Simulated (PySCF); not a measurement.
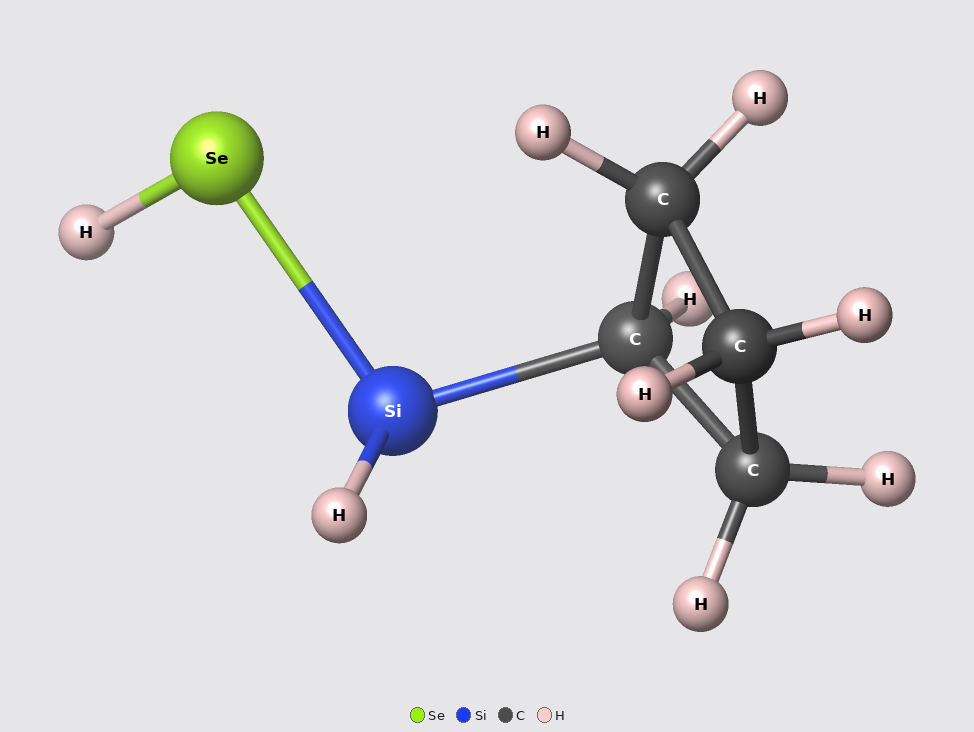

State: neutral, doublet. The computed structure is the end point of a GFN2-xTB optimisation. No frequency run is at hand to confirm it as a minimum. Method: UKS B3LYP, def2-TZVP-core on Se, pcH-1 on C H Si, non-relativistic (PySCF 2.14.0).

What does the calculation give?

The species is C4H9SeSi (`[SeH][SiH]C1CCC1`).
- ⟨S²⟩ of the determinant: 0.752
- isotropic g value: 2.00872

The geometry is semi-empirical. Around Se, Si such bond lengths and angles can be off by a tenth of an ångström or more and by several degrees, and values that hang on the shape move with them.

The PySCF run behind this (15 atoms in its input) took 3.2 min (wall time) on one thread of Arm Neoverse V1, with a peak memory of 1.3 GiB. The host was shared with other jobs.
